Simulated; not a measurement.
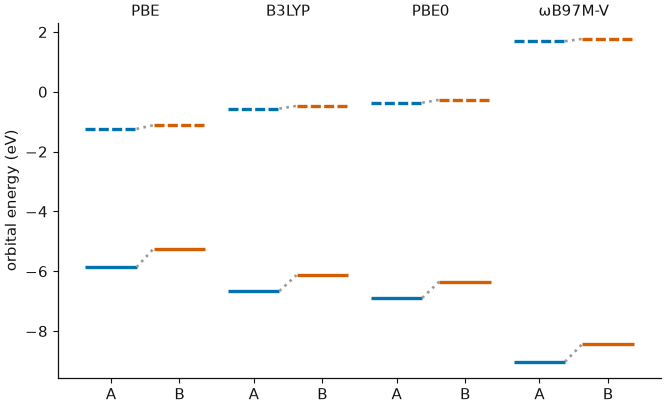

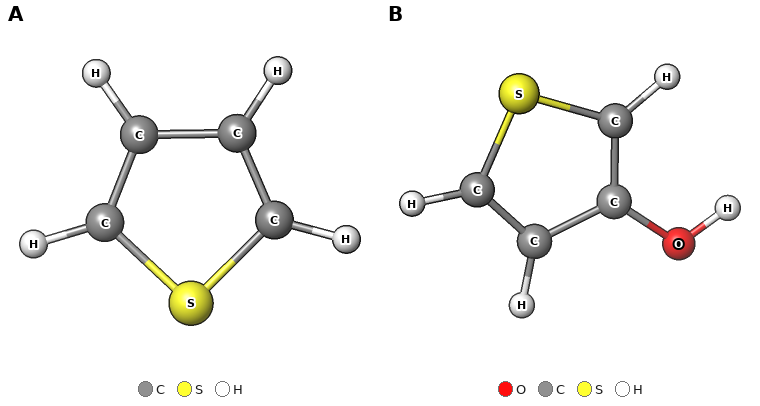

One change: A, C₄H₄S (SMILES c1ccsc1), becomes B, C₄H₄OS (SMILES Oc1ccsc1). H on C is replaced by OH. HOMO (solid) and LUMO (dashed) computed in def2-TZVPP at PBE0-D4/def2-TZVP geometries, both minima by their frequencies, gas phase. Empty levels above zero depend strongly on the basis.

**What does the change do to HOMO and LUMO?**

PBE: the HOMO rises by 0.62 eV, the LUMO rises by 0.13 eV, and the separation goes from 4.62 to 4.12 eV. B3LYP: the HOMO rises by 0.53 eV, the LUMO rises by 0.09 eV, and the separation goes from 6.10 to 5.66 eV. PBE0: the HOMO rises by 0.55 eV, the LUMO rises by 0.10 eV, and the separation goes from 6.53 to 6.07 eV. ωB97M-V: the HOMO rises by 0.59 eV, the LUMO rises by 0.08 eV, and the separation goes from 10.71 to 10.20 eV.

**Do the functionals agree on the effect?**

They agree on the direction for both levels; the HOMO shift lies between 0.53 and 0.62 eV and the LUMO shift between 0.08 and 0.13 eV, while the separations themselves differ by up to 6.1 eV between functionals.
